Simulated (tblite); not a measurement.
# Run report: C7H8N2, molecular dynamics

The run: molecular dynamics of C7H8N2. Method and program: GFN2-xTB Langevin dynamics, gas phase (tblite 0.8.0).

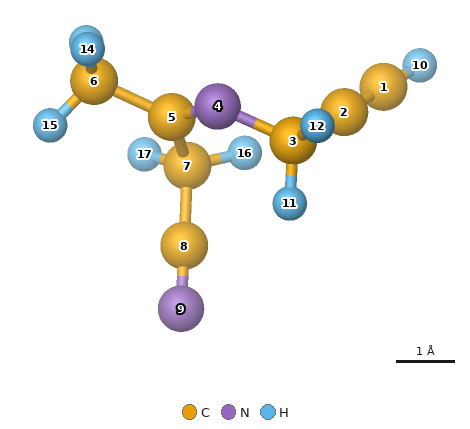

**Figure 1.** The input geometry (ball-and-stick view, seen at a tilt; atoms are numbered from 1 in the order of the input). Bond lengths as drawn: C–C 1.20 to 1.53 Å, C–H 1.05 to 1.10 Å and C–N 1.14 to 1.45 Å.

### The input
```
{"job": {"kind": "md", "xc": "GFN2-xTB", "basis": "xTB", "temperature": 200, "steps": 2000, "every": 50}, "charge": 0, "multiplicity": 1}
C      2.829980     0.363673    -1.173591
C      2.155286    -0.379659    -0.520798
C      1.296481    -1.220497     0.296077
N      0.380973    -0.462280     1.120812
C     -0.542262     0.243045     0.650384
C     -1.459879     0.958222     1.585365
C     -0.850719     0.433757    -0.837059
C     -1.459864    -0.763254    -1.349776
N     -1.946429    -1.727924    -1.725738
H      3.449624     0.983211    -1.750748
H      0.750140    -1.914015    -0.359851
H      1.921030    -1.804240     0.981288
H     -1.405985     2.033013     1.415575
H     -1.183996     0.742386     2.613020
H     -2.486412     0.637164     1.410466
H      0.079897     0.617175    -1.383911
H     -1.534864     1.272251    -0.981424
```

The first line tells a small driver script what to run in tblite; the rest is the geometry in Å.

Run on 1 CPU thread, shared host.

Launched with:
```bash
OMP_NUM_THREADS=1 python <driver script> task.json out
```

### Output
```
t/fs     T/K      E/eV
    0.0   172.7   -674.35612
   25.0   138.3   -674.14427
   50.0   148.9   -674.03384
   75.0   184.6   -674.01958
  100.0   134.1   -673.92671
  125.0   200.1   -673.97310
  150.0   135.9   -673.91280
  175.0   140.4   -673.89825
  200.0   193.7   -673.98837
  225.0   162.7   -673.88837
  250.0   207.6   -674.00185
  275.0   170.6   -673.95061
  300.0   156.5   -673.88110
  325.0   209.4   -673.87787
  350.0   202.3   -673.91191
  375.0   173.1   -673.84990
  400.0   250.2   -674.00725
  425.0   193.8   -673.96218
  450.0   158.4   -673.87956
  475.0   229.3   -673.96259
  500.0   258.8   -673.95284
  525.0   203.4   -673.88628
  550.0   198.1   -673.89257
  575.0   205.1   -673.96718
  600.0   170.8   -673.94199
  625.0   196.9   -673.99565
  650.0   196.0   -673.96503
  675.0   186.1   -673.97295
  700.0   122.9   -673.93443
  725.0   177.4   -674.03963
  750.0   207.5   -674.07764
  775.0   154.7   -674.04653
  800.0   146.5   -673.92366
  825.0   194.2   -673.93853
  850.0   200.0   -673.99159
  875.0   202.8   -673.92190
  900.0   217.5   -673.87832
  925.0   200.0   -673.83548
  950.0   190.6   -673.95627
  975.0   188.9   -673.88732
 1000.0   202.0   -673.96697
```

### Trajectory as extended XYZ (Å, eV, eV/Å), 13 of the 41 frames kept, from step=0 to step=40
```
17
Properties=species:S:1:pos:R:3:forces:R:3 step=0 time_fs=0.0 energy=-674.35612 temperature=172.7
C     2.8300    0.3637   -1.1736   -0.0001  -0.0006   0.0005
C     2.1553   -0.3797   -0.5208   -0.0019  -0.0014   0.0010
C     1.2965   -1.2205    0.2961    0.0042  -0.0004  -0.0043
N     0.3810   -0.4623    1.1208    0.0030  -0.0047  -0.0053
C    -0.5423    0.2430    0.6504   -0.0012  -0.0006   0.0005
C    -1.4599    0.9582    1.5854   -0.0014   0.0014   0.0025
C    -0.8507    0.4338   -0.8371    0.0014   0.0020  -0.0020
C    -1.4599   -0.7633   -1.3498    0.0006  -0.0017   0.0005
N    -1.9464   -1.7279   -1.7257    0.0007  -0.0007   0.0008
H     3.4496    0.9832   -1.7507   -0.0035   0.0000   0.0041
H     0.7501   -1.9140   -0.3599   -0.0015   0.0058   0.0039
H     1.9210   -1.8042    0.9813   -0.0039   0.0026   0.0002
H    -1.4060    2.0330    1.4156    0.0010   0.0007   0.0014
H    -1.1840    0.7424    2.6130    0.0024  -0.0017  -0.0014
H    -2.4864    0.6372    1.4105   -0.0002   0.0020   0.0005
H     0.0799    0.6172   -1.3839   -0.0006  -0.0003  -0.0012
H    -1.5349    1.2723   -0.9814    0.0009  -0.0025  -0.0019
17
Properties=species:S:1:pos:R:3:forces:R:3 step=3 time_fs=75.0 energy=-674.01958 temperature=184.6
C     2.7859    0.2937   -1.0960   -0.5299  -0.4446   0.4160
C     2.0333   -0.3578   -0.4301   -0.3042   0.4599  -0.4691
C     1.0135   -1.1434    0.2541    1.5189  -1.4836  -1.1116
N     0.2144   -0.4257    1.1464   -1.2402   0.8113  -0.4881
C    -0.7789    0.2309    0.6926    1.4451  -0.4715   0.9942
C    -1.4737    1.0456    1.6919   -0.7363   0.6449   0.6836
C    -1.2280    0.3444   -0.7256    0.9108  -0.6722  -1.2984
C    -1.4723   -0.9393   -1.3593   -0.3924  -0.0529  -0.1030
N    -1.7885   -1.9011   -1.8984    0.2022   0.2285   0.2043
H     3.4974    0.7691   -1.6695    0.5670   0.4473  -0.3324
H     0.4735   -1.7285   -0.5526    0.2016   0.4683   0.6678
H     1.6586   -1.8480    0.7992   -0.4508  -0.3137   0.3682
H    -1.5266    2.0881    1.3687   -0.1335  -0.0945   0.0267
H    -0.9472    0.9962    2.6369    0.2642   0.0440   0.0775
H    -2.4750    0.6796    1.9112   -0.2201   0.0514  -0.3004
H    -0.4842    0.8515   -1.3877   -0.0702  -0.2105   0.5887
H    -2.1261    0.9015   -0.8018   -1.0324   0.5879   0.0761
17
Properties=species:S:1:pos:R:3:forces:R:3 step=7 time_fs=175.0 energy=-673.89825 temperature=140.4
C     2.7691    0.1773   -0.8252   -0.4075  -0.5782   0.1047
C     1.9895   -0.5547   -0.2863   -0.2199  -0.0487   0.0715
C     0.9203   -1.2704    0.4157    1.4918   0.5725   0.1261
N     0.1375   -0.2977    1.1422    0.5818  -1.5029  -0.5778
C    -0.8360    0.2686    0.6427   -2.2925   0.7457  -0.0736
C    -1.6307    1.1147    1.6211    0.7230   0.3059   0.1663
C    -1.4634    0.2371   -0.7964    0.5276   1.6784   0.5717
C    -1.4717   -0.9520   -1.5272    0.5991  -3.1695  -1.0346
N    -1.4831   -1.9924   -2.0413   -0.1097   1.6467   0.5796
H     3.4832    0.5758   -1.4545    0.5360   0.5204  -0.2555
H     0.4713   -1.9203   -0.3354   -0.6392   0.1632   0.1026
H     1.4001   -1.8909    1.1744    0.0066  -0.1957   0.1543
H    -1.4899    2.1747    1.3666   -0.0009  -0.2379   0.2616
H    -1.2497    0.8918    2.6411   -0.1563   0.4004  -0.7161
H    -2.6908    0.9214    1.6215   -0.2610  -0.2377  -0.2382
H    -0.9533    1.0374   -1.3869   -0.1019  -0.4426   0.3385
H    -2.5158    0.5034   -0.7640   -0.2772   0.3799   0.4190
17
Properties=species:S:1:pos:R:3:forces:R:3 step=10 time_fs=250.0 energy=-674.00185 temperature=207.6
C     2.8371    0.2557   -0.8499   -0.2919   0.0773   0.0847
C     1.9636   -0.3348   -0.2575    0.7836   0.7829  -1.0285
C     0.9204   -1.0749    0.4094   -0.0437  -0.9940   1.1241
N     0.0114   -0.2537    1.2009    1.0677  -0.4688  -0.8387
C    -0.9649    0.2726    0.6450   -0.8579   1.0736   0.0963
C    -1.7809    1.1738    1.5297   -0.7906   0.0191   0.4378
C    -1.4253    0.2303   -0.8214   -1.2647   0.8773   0.1326
C    -1.3133   -0.9786   -1.5783    0.1759   0.5977   0.6695
N    -1.2655   -1.9500   -2.1692   -0.0531  -0.7598  -0.5868
H     3.5883    0.8300   -1.3791   -0.7794  -0.6929   0.6356
H     0.3466   -1.7534   -0.2629    0.5446   0.4445   0.1030
H     1.4313   -1.6991    1.1719   -0.1038  -0.0507  -0.2685
H    -2.2244    2.0470    1.0345    0.1075  -0.4412  -0.1354
H    -1.2088    1.5585    2.3804    0.1222  -0.3056  -0.2858
H    -2.5908    0.5544    1.9628    0.1801   0.3907  -0.2504
H    -0.8873    1.0483   -1.3232    0.0629  -0.2177  -0.0444
H    -2.5314    0.5201   -0.8621    1.1407  -0.3324   0.1546
17
Properties=species:S:1:pos:R:3:forces:R:3 step=13 time_fs=325.0 energy=-673.87787 temperature=209.4
C     2.7836    0.4880   -0.9222   -2.7929  -2.2794   2.3745
C     1.9633   -0.1532   -0.2635    2.3942   1.4633  -1.6511
C     1.0675   -1.0021    0.5118   -0.5955   0.7609  -0.1927
N    -0.0265   -0.2857    1.1160    0.2815   0.2746   1.0934
C    -1.0416    0.2620    0.6649   -0.0407  -0.4402  -1.4528
C    -2.0154    0.9103    1.5849   -0.4382   0.2025  -0.9109
C    -1.4521    0.3147   -0.8531    1.0525  -0.2225  -0.0808
C    -1.2574   -0.9499   -1.5834    0.0838   0.3860   0.9110
N    -1.0146   -1.9978   -1.9939   -0.3840   0.8931   0.0612
H     3.5866    0.9465   -1.3765    0.3858   0.4992  -0.4539
H     0.6531   -1.7587   -0.1574    0.2909  -0.3645   0.0718
H     1.5824   -1.3937    1.3972    0.2557  -0.2913  -0.4080
H    -2.1878    1.9563    1.3085    0.2241  -0.1215   0.1188
H    -1.6907    0.8188    2.5899    0.3310   0.0711   0.7847
H    -2.9713    0.4114    1.4756   -0.2520  -0.1717   0.0453
H    -0.8502    1.1157   -1.3097    0.3846  -0.3778  -0.0775
H    -2.4305    0.7282   -0.8919   -1.1809  -0.2818  -0.2329
17
Properties=species:S:1:pos:R:3:forces:R:3 step=17 time_fs=425.0 energy=-673.96218 temperature=193.8
C     2.3592    0.9264   -0.5449   -1.8988  -3.2849   1.9687
C     1.8390   -0.0219    0.0241    1.1174   1.7244  -1.6859
C     1.0517   -1.0217    0.7183    1.0583   0.9241   1.3988
N    -0.0705   -0.3536    1.3395   -0.1495  -0.4007   0.3096
C    -0.9276    0.2713    0.6863   -1.2283   0.6819   0.9502
C    -2.1190    0.9662    1.4129    1.6204  -0.1092  -0.2302
C    -0.9777    0.4328   -0.8230    0.4414  -0.2578  -0.1307
C    -0.9820   -0.8766   -1.4664   -0.4925   0.0974  -0.1269
N    -1.1838   -1.9095   -1.9323    0.4259   0.7900   0.3567
H     2.8720    1.6558   -1.0147    0.9377   1.3284  -0.7993
H     0.8174   -1.9017    0.1594   -0.4008  -0.3319  -0.7105
H     1.6972   -1.3512    1.5613   -0.2534  -0.0658  -0.0914
H    -2.1016    2.0355    1.1453   -0.0128  -0.4080   0.2199
H    -2.1301    0.8499    2.5177    0.2453  -0.0475  -0.9480
H    -2.9740    0.5124    0.9662   -0.8468  -0.1867   0.0001
H    -0.1270    1.0834   -1.1015   -0.1588  -0.5482  -0.1562
H    -1.8888    0.9510   -1.0784   -0.4047   0.0945  -0.3248
17
Properties=species:S:1:pos:R:3:forces:R:3 step=20 time_fs=500.0 energy=-673.95284 temperature=258.8
C     2.4449    0.9503   -0.3640    1.0414   1.5804  -0.4989
C     1.9191    0.0991    0.2927   -0.3573   0.0209  -0.1782
C     1.0726   -0.8134    1.0366    0.2445  -0.3117  -0.3678
N    -0.2440   -0.3642    1.3500    0.0663   0.1420  -0.0262
C    -1.0665    0.2439    0.6284    0.8695  -0.0253  -0.6434
C    -2.3358    0.5916    1.2899    0.2419   1.1513  -0.5967
C    -0.9214    0.6294   -0.8742    0.2069   0.5803   0.3170
C    -0.9454   -0.6086   -1.5550   -1.3556  -2.4175  -1.5205
N    -1.2541   -1.5935   -2.0876    0.9706   1.4529   0.8676
H     3.0183    1.7942   -0.7836   -0.8321  -1.4293   0.4826
H     1.0222   -1.7995    0.5636   -0.1265  -0.0100  -0.4067
H     1.5629   -1.0067    1.9758    0.2693   0.0344   0.7769
H    -2.4589    1.6683    1.1518   -0.3413   0.0222   0.0973
H    -2.1913    0.3859    2.3224   -0.3655  -0.2900   0.7764
H    -3.1584    0.0783    0.8412   -0.5432  -0.3131  -0.0697
H     0.0093    1.1580   -1.1614   -0.3500  -0.1141   0.5776
H    -1.7970    1.1952   -1.2528    0.3613  -0.0735   0.4126
17
Properties=species:S:1:pos:R:3:forces:R:3 step=23 time_fs=575.0 energy=-673.96718 temperature=205.1
C     2.7405    0.9282   -0.2520   -2.7605  -2.3529   2.6846
C     2.0046    0.2810    0.4857    1.4903   1.6745  -1.8628
C     1.0644   -0.5394    1.2376    0.7903   0.7529   1.0983
N    -0.2804   -0.0840    1.4635   -0.6385   0.2231  -0.5146
C    -1.1044    0.2824    0.5682    0.9496   0.0165   1.3545
C    -2.5152    0.5428    0.9787    0.3681   0.5053  -0.4087
C    -0.8090    0.4862   -0.8856    0.4673   0.1962  -0.9868
C    -1.1133   -0.6590   -1.6829    0.1516   0.9040   0.8862
N    -1.3242   -1.5303   -2.3691   -0.4356  -1.6569  -1.1253
H     3.4530    1.3095   -0.8598    1.0989   0.8554  -0.8994
H     1.0123   -1.4435    0.6713   -0.0218  -1.0921  -0.1917
H     1.5559   -0.7237    2.2573   -0.7825   0.0879  -1.0562
H    -2.8385    1.5385    0.6747    0.1933   0.2249   0.3689
H    -2.6705    0.3528    2.0269    0.0042   0.0852   0.1817
H    -3.1163   -0.0956    0.3801   -0.7312  -0.9000  -0.3510
H     0.2582    0.6526   -1.1146   -0.1123   0.2361   0.4753
H    -1.3919    1.2879   -1.3495   -0.0311   0.2400   0.3471
17
Properties=species:S:1:pos:R:3:forces:R:3 step=27 time_fs=675.0 energy=-673.97295 temperature=186.1
C     2.6111    0.8325    0.1627   -2.0377  -2.0851   1.9505
C     1.9043    0.1109    0.8491    0.8921   1.4248  -1.2552
C     0.8569   -0.5862    1.5934    0.4594  -0.3855  -0.5783
N    -0.4788   -0.1019    1.5010   -0.5654   0.1122   0.3986
C    -1.1272    0.3246    0.5239    0.1463   0.0961  -0.7144
C    -2.5796    0.6683    0.6920   -0.6064   0.2219   0.8354
C    -0.5832    0.5163   -0.9290    0.0349   0.1953   1.6397
C    -1.0580   -0.6432   -1.5862    1.1954   1.8125   0.4793
N    -1.5492   -1.4685   -2.1710   -1.1166  -2.3397  -1.2943
H     3.2485    1.2750   -0.4985    0.9036   0.6773  -0.6513
H     0.8386   -1.6333    1.2146    0.0805   0.2726   0.2599
H     1.1114   -0.5978    2.6530    0.0392  -0.0372   0.1618
H    -2.7873    1.7090    0.3601    0.1584  -0.7091   0.1358
H    -2.8213    0.5881    1.7720    0.1835   0.2052  -0.5219
H    -3.3089   -0.0126    0.2035    0.8501   0.3462  -0.1198
H     0.4985    0.7129   -0.9043   -0.3701  -0.4602  -0.2193
H    -1.1041    1.3619   -1.3246   -0.2471   0.6526  -0.5065
17
Properties=species:S:1:pos:R:3:forces:R:3 step=30 time_fs=750.0 energy=-674.07764 temperature=207.5
C     2.7191    0.7962    0.4079   -0.5356  -0.1897   0.0811
C     1.8423    0.1151    0.8874    0.6533   1.0248  -0.5961
C     0.7692   -0.6377    1.5053    0.2322  -0.4477   1.0013
N    -0.5748   -0.1463    1.5644   -1.0660   0.8039  -1.4527
C    -1.2335    0.3660    0.6035    0.0088   0.2650   0.9334
C    -2.6850    0.7632    0.7948    0.1178  -1.9673   0.9596
C    -0.7898    0.6128   -0.8251    1.2808  -0.0313   0.2069
C    -1.1366   -0.5775   -1.5151   -0.7473  -1.2360  -1.4199
N    -1.4814   -1.4915   -2.1270    0.4030   0.6807   0.7022
H     3.4549    1.4153   -0.0624   -0.4346  -0.5265   0.3894
H     0.7798   -1.6465    1.0846   -0.1729  -0.1533  -0.2468
H     0.9955   -0.7753    2.5842    0.2970   0.0826  -0.2638
H    -2.9259    1.7805    0.6464    0.2929   1.1715   0.1365
H    -2.9839    0.4139    1.8099    0.0649   0.4672  -0.6847
H    -3.3142    0.2457    0.0622    0.2291  -0.2673   0.0713
H     0.3178    0.7257   -0.9338   -0.6307   0.1457   0.2452
H    -1.3178    1.4540   -1.2604    0.0075   0.1776  -0.0630
17
Properties=species:S:1:pos:R:3:forces:R:3 step=33 time_fs=825.0 energy=-673.93853 temperature=194.2
C     2.4640    1.1553    0.4662    0.3251   0.1666   0.3049
C     1.7862    0.3316    1.0207   -0.5378  -0.6530  -0.2932
C     0.8231   -0.6837    1.4663   -1.4956   0.6676   0.0997
N    -0.5843   -0.1719    1.6619    0.6036   0.3363  -1.2424
C    -1.2706    0.3772    0.7441    0.1105   0.0453   1.4485
C    -2.6648    0.8119    1.0355   -0.2453   1.0010   0.1560
C    -0.8868    0.6358   -0.6815   -0.0925  -1.2902  -1.1874
C    -1.1412   -0.6231   -1.3962    0.4498   0.8199   0.7729
N    -1.4302   -1.6179   -1.8707   -0.0469  -0.3827  -0.2947
H     3.1851    1.8894    0.1920   -0.4331  -0.3543   0.0429
H     0.7432   -1.5870    0.8404    0.3292   0.4249  -0.2480
H     1.0468   -1.0281    2.4670    0.4688   0.0030   0.3554
H    -2.8502    1.8856    0.7919    0.6206  -0.3879   0.5563
H    -2.9678    0.6168    2.0786    0.0437  -0.0983  -0.7841
H    -3.2614    0.3657    0.2608   -0.7025  -0.8422   0.1538
H     0.1549    0.8952   -0.6941    0.6066   0.1213  -0.3645
H    -1.4933    1.3351   -1.2607   -0.0042   0.4228   0.5240
17
Properties=species:S:1:pos:R:3:forces:R:3 step=37 time_fs=925.0 energy=-673.83548 temperature=200.0
C     2.3932    1.6232    0.6992    1.3430   1.0673  -0.2235
C     1.6714    0.7207    0.9847   -0.6601  -0.5614   0.5465
C     0.7316   -0.2498    1.4855   -2.0141  -0.2261   0.0052
N    -0.6482    0.2488    1.7590    0.8104   0.1317   0.1300
C    -1.4586    0.5288    0.8600    1.2083   0.0187  -1.1278
C    -2.8079    0.9757    1.0756   -1.3800   1.4454   1.7267
C    -1.1985    0.4990   -0.6553    0.5595  -0.3425  -0.0852
C    -1.3865   -0.8453   -1.1780    0.6372   3.4465   1.0158
N    -1.6389   -1.7891   -1.7312   -0.5165  -2.7384  -1.1182
H     3.1876    2.3212    0.5217   -0.7271  -0.4437  -0.0852
H     0.5635   -1.0856    0.7709    0.6756   0.1153   0.4236
H     0.9460   -0.5607    2.5093    0.8310  -0.3722  -0.2706
H    -2.9007    2.0139    0.6871   -0.2407  -0.7219   0.0023
H    -3.0981    1.0331    2.1469    0.2877  -0.1902  -0.5188
H    -3.4492    0.2751    0.5853   -0.7132  -0.0671  -0.4160
H    -0.2158    0.9174   -0.8885    0.3186  -0.4635   0.0865
H    -1.8848    1.1685   -1.1646   -0.4196  -0.0977  -0.0914
17
Properties=species:S:1:pos:R:3:forces:R:3 step=40 time_fs=1000.0 energy=-673.96697 temperature=202.0
C     2.2242    1.7816    0.7303   -0.2234   0.3115  -0.3049
C     1.4496    0.9452    1.0903   -0.3574  -1.4399   0.3193
C     0.6688   -0.2318    1.5851    0.7980   1.5375   1.0622
N    -0.7024    0.1760    1.7980    0.7418  -0.0525  -0.1134
C    -1.4096    0.5345    0.8367   -1.2774   0.7635  -0.0098
C    -2.7822    1.0125    1.1832   -1.0846  -0.3678  -0.6994
C    -1.0877    0.5224   -0.6681    0.0335   0.9245   0.2526
C    -1.4556   -0.7331   -1.2346   -0.7835  -2.0700  -1.1076
N    -1.8375   -1.7241   -1.7099    0.8587   1.9221   1.0293
H     2.6965    2.6067    0.2893    0.2106   0.0521   0.1288
H     0.7350   -1.0456    0.8812    0.2706  -0.4669  -0.1190
H     1.1003   -0.4593    2.6043   -0.4108  -0.2117  -0.9691
H    -3.1506    1.9075    0.6363    0.5977  -0.4821   0.4411
H    -2.9664    1.0796    2.2433    0.4262   0.4500   0.2957
H    -3.4477    0.1962    0.8922   -0.2141  -0.0731  -0.3439
H    -0.0061    0.7276   -0.6935   -0.2061  -0.1199  -0.5665
H    -1.6634    1.3182   -1.2333    0.6201  -0.6773   0.7047
```

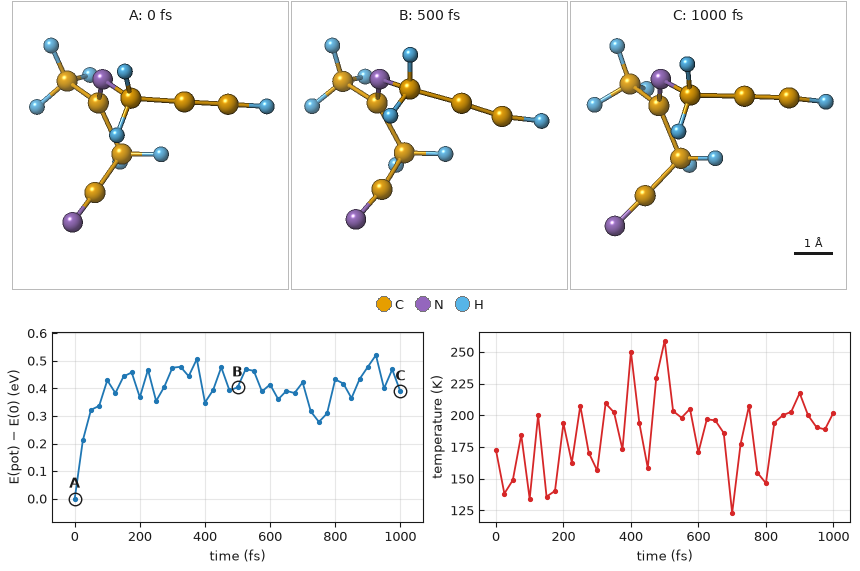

**Figure 2.** Frames of the molecular dynamics (ball-and-stick, seen at a tilt) above the curves, on which the letters mark them. The trajectory kept here has 41 frames over 1000 fs. The temperature starts at 173 K, ranges from 123 to 259 K and averages 191 K over the second half. The potential energy ends 0.389 eV above its first value. After an unweighted best fit of the last frame on the first, the root-mean-square displacement is 0.28 Å, and N9 has moved furthest (0.73 Å).

### Summary

| quantity | value |
| --- | --- |
| outcome | finished |
| mean temperature over the second half | 191 K |
| trajectory | 41 frames kept, 1000 fs |
| wall time | 18 s |
| peak memory | 0.18 GiB |

Hardware: one thread of Intel Xeon at 2.7 GHz. The machine was shared with other jobs.
